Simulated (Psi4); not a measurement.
**C2H4Cl2 (1,2-dichloroethane) at B2PLYP/6-311+G(d,p) (density fitting, density fitting for correlation, sweep point 7)**

Aim: the vertical electron affinity of C2H4Cl2 (1,2-dichloroethane) at B2PLYP/6-311+G** (density fitting, density fitting for correlation, sweep point 7), from 2 runs. Input form: a Python script.

The calculation is run with Psi4 1.11.

### Step 1. The structure to begin with

The species is C2H4Cl2 (8 atoms), meant as a singlet with charge 0. SMILES: `ClCCCl`. Geometry: relaxed at PBE0-D4/def2-TZVP. This is one conformer, not always the lowest.

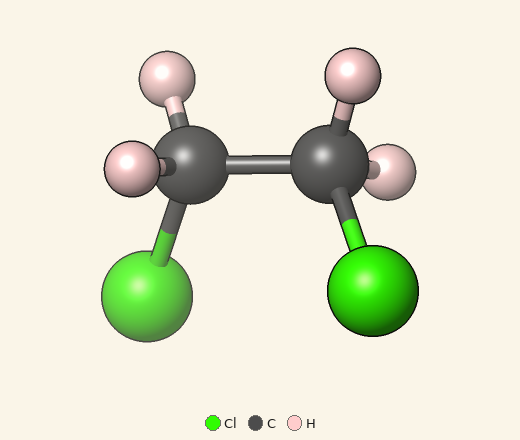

Viewed from a chosen angle; chlorine green, carbon dark grey, hydrogen pink.

### Step 2. A single-point energy at B2PLYP/6-311+G(d,p) (density fitting, density fitting for correlation, sweep point 7)

File job.py:

```python
import psi4

psi4.set_memory('1600 MB')
psi4.set_num_threads(1)
psi4.set_output_file('c2h4cl2.out', False)

m = psi4.geometry("""
0 1
Cl    -3.86171203     0.27724172    -0.88675398
C     -0.87479202     1.06219616     0.42707810
C      1.18599212    -0.70214664    -0.41997273
Cl     0.81700419    -3.80010696     0.81709868
H     -0.42739936     2.97760366    -0.19260089
H     -1.07778640     1.04142807     2.47504989
H      3.00375747     0.00336371     0.25152255
H      1.23493602    -0.85959862    -2.47145941
units bohr
symmetry c1
""")

options = {'reference': 'rks', 'puream': True, 'scf_type': 'df', 'dft_radial_points': 99, 'dft_spherical_points': 590, 'num_frozen_docc': 12}
psi4.set_options(options)

e_tot, wfn = psi4.energy("b2plyp/6-311+G**", return_wfn=True)
print(f'b2plyp/6-311+G** energy: {e_tot:.10f} Eh')
```

Started as:

```
$ python job.py
```

c2h4cl2.out:

```text
[...]
  Running in c1 symmetry.
[...]
  Nuclear repulsion =  203.328104690903416
[...]
  Multiplicity = 1
[...]
  Nalpha       = 25
  Nbeta        = 25
[...]
    Number of basis functions: 128
[...]
   @DF-RKS iter   1:  -998.36975317446900   -1.24313e-01   3.87322e-03 ADIIS/DIIS
[...]
   @DF-RKS iter   7:  -998.49037161104309   -9.47439e-08   3.87083e-07 DIIS
[...]
    Orbital Energies [Eh]
    ---------------------
    Doubly Occupied:
       1A   -102.921739     2A   -102.921738     3A    -10.695835
       4A    -10.695392     5A     -9.917274     6A     -9.917273
       7A     -7.558988     8A     -7.558987     9A     -7.551944
      10A     -7.551943    11A     -7.551796    12A     -7.551795
      13A     -1.017429    14A     -0.962664    15A     -0.843174
      16A     -0.720792    17A     -0.574682    18A     -0.563564
      19A     -0.515710    20A     -0.471339    21A     -0.460751
      22A     -0.376697    23A     -0.370717    24A     -0.362333
      25A     -0.359451
[...]
  @DF-RKS Final Energy:  -998.49037161104309
   => Energetics <=
    Nuclear Repulsion Energy =            203.3281046909034160
    One-Electron Energy =               -1780.1999669863300824
    Two-Electron Energy =                 611.2226417932660070
    DFT Exchange-Correlation Energy =     -32.8411511088825634
    Empirical Dispersion Energy =           0.0000000000000000
    VV10 Nonlocal Energy =                  0.0000000000000000
    Total Energy =                       -998.4903716110430878
[...]
 Multipole Moments:
 ------------------------------------------------------------------------------------
     Multipole            Electronic (a.u.)      Nuclear  (a.u.)        Total (a.u.)
 ------------------------------------------------------------------------------------
 L = 1.  Multiply by 2.5417464519 to convert [e a0] to [Debye]
 Dipole X            :         -3.1088816            3.8673445            0.7584629
 Dipole Y            :         -3.5971408            4.4746982            0.8775573
 Dipole Z            :         -0.0711122            0.0884654            0.0173533
 Magnitude           :                                                    1.1600319
[...]
```

The script printed:

```text
b2plyp/6-311+G** energy: -998.6816533476 Eh
```

It took 23 s on 1 thread of Intel Xeon at 2.70GHz, shared host; peak memory 0.96 GiB.

### Step 3. The doublet anion

File job.py:

```python
import psi4

psi4.set_memory(1600000000)
psi4.set_num_threads(1)
psi4.core.set_output_file('psi4.out', False)

mol = psi4.geometry("""
-1 2
Cl    -3.86171203     0.27724172    -0.88675398
C     -0.87479202     1.06219616     0.42707810
C      1.18599212    -0.70214664    -0.41997273
Cl     0.81700419    -3.80010696     0.81709868
H     -0.42739936     2.97760366    -0.19260089
H     -1.07778640     1.04142807     2.47504989
H      3.00375747     0.00336371     0.25152255
H      1.23493602    -0.85959862    -2.47145941
units bohr
symmetry c1
""")

psi4.set_options({
    'basis': '6-311+G**',
    'reference': 'uks',
    'puream': True,
    'scf_type': 'df',
    'dft_radial_points': 99,
    'dft_spherical_points': 590,
    'num_frozen_docc': 12,
    'maxiter': 100,
})

E, wfn = psi4.energy('b2plyp', molecule=mol, return_wfn=True)
print(f'total energy {E:.8f} hartree = {E * 27.211386:.5f} eV')
```

Started as:

```
$ python job.py
```

psi4.out:

```text
[...]
  Running in c1 symmetry.
[...]
  Nuclear repulsion =  203.328104690903416
[...]
  Multiplicity = 2
[...]
  Nalpha       = 26
  Nbeta        = 25
[...]
    Number of basis functions: 128
[...]
   @DF-UKS iter   1:  -998.12289852637923    1.22542e-01   5.46852e-03 DIIS/ADIIS
[...]
   @DF-UKS iter  13:  -998.44343789466302   -1.51999e-07   4.81140e-07 DIIS
[...]
   @S^2 Observed:                7.503819668E-01
[...]
    Orbital Energies [Eh]
    ---------------------
    Alpha Occupied:
       1A   -102.779194     2A   -102.779192     3A    -10.532191
       4A    -10.531734     5A     -9.774967     6A     -9.774965
       7A     -7.416389     8A     -7.416387     9A     -7.409947
      10A     -7.409945    11A     -7.409795    12A     -7.409793
      13A     -0.867871    14A     -0.818729    15A     -0.689981
      16A     -0.564883    17A     -0.416458    18A     -0.405604
      19A     -0.362307    20A     -0.320952    21A     -0.310264
      22A     -0.236839    23A     -0.227199    24A     -0.220112
      25A     -0.217292    26A      0.074759
    Alpha Virtual:
[...]
  @DF-UKS Final Energy:  -998.44343789466302
   => Energetics <=
    Nuclear Repulsion Energy =            203.3281046909034160
    One-Electron Energy =               -1787.5493215167837207
    Two-Electron Energy =                 618.6796203399113665
    DFT Exchange-Correlation Energy =     -32.9018414086942173
    Empirical Dispersion Energy =           0.0000000000000000
    VV10 Nonlocal Energy =                  0.0000000000000000
    Total Energy =                       -998.4434378946630204
[...]
 Multipole Moments:
 ------------------------------------------------------------------------------------
     Multipole            Electronic (a.u.)      Nuclear  (a.u.)        Total (a.u.)
 ------------------------------------------------------------------------------------
 L = 1.  Multiply by 2.5417464519 to convert [e a0] to [Debye]
 Dipole X            :         -5.7941486            3.8673445           -1.9268041
 Dipole Y            :         -6.7041224            4.4746982           -2.2294242
 Dipole Z            :         -0.1325532            0.0884654           -0.0440878
 Magnitude           :                                                    2.9470070
[...]
```

The script printed:

```text
total energy -998.63841020 hartree = -27174.33525 eV
```

Run time: 51 s. Hardware: 1 thread of Intel Xeon at 2.70GHz, shared host; peak memory 0.96 GiB.

### Step 4. Outcome

Level: B2PLYP/6-311+G** (density fitting, density fitting for correlation, sweep point 7), 12 core orbitals frozen.

| quantity | value |
| --- | --- |
| singlet C2H4Cl2: total energy | -998.68165 Eh |
| singlet C2H4Cl2: HOMO energy (SCF part's orbitals) | -9.78 eV |
| singlet C2H4Cl2: LUMO energy (SCF part's orbitals) | 0.63 eV |
| singlet C2H4Cl2: HOMO–LUMO gap (SCF part's orbitals) | 10.41 eV |
| doublet anion: total energy | -998.63841 Eh |
| doublet anion: HOMO energy (SCF part's orbitals) (highest over α and β) | 2.03 eV |
| doublet anion: LUMO energy (SCF part's orbitals) (lowest over α and β) | 4.12 eV |
| doublet anion: ⟨S²⟩ | 0.750 |
| vertical electron affinity (to the doublet anion) | -1.177 eV |

What this shows: The anion lies 1.18 eV (27 kcal/mol) above the neutral: the electron isn't bound at this level, and such a value depends on the basis. The HOMO (doublet anion) lies at positive energy, 2.03 eV; only total energies tell whether the electron is bound.
